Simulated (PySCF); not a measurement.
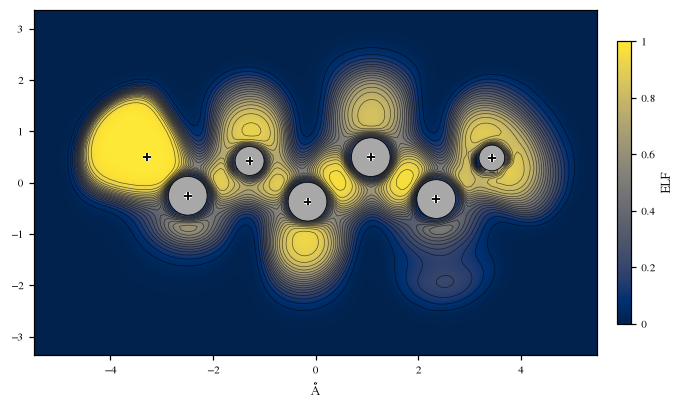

The electron localisation function on a plane through atoms (crosses mark nuclei in the plane; grey discs cover the cores).

Computed with PBE0/pcSseg-1, SCF density, gas phase, non-relativistic in PySCF.

Candidates:
A. C$_{4}$H$_{16}$N$_{2}$Si$_{2}$
B. C$_{4}$H$_{6}$F$_{4}$O
C. C$_{2}$H$_{8}$B$_{2}$Cl$_{2}$Si (SMILES BBC[SiH2]C(Cl)Cl)

Question: Which system is this?

Answer: Candidate B: C$_{4}$H$_{6}$F$_{4}$O on the plane of atoms O3, C2 and H11, which holds C, O, F and H. C–F (1.35 Å): the ELF peaks at about 0.85 between the atoms; a polar covalent bond. C–O (1.38 Å): the ELF peaks at about 0.90 between the atoms (a polar covalent bond).

Timing: 3 timed runs behind this (PBE0/pcSseg-1 NMR shielding; inputs of 15 to 24 atoms) took 60 s to 1.8 min of wall time each, on one thread of Arm Neoverse N1. The hosts were shared with other jobs, which can slow a run.
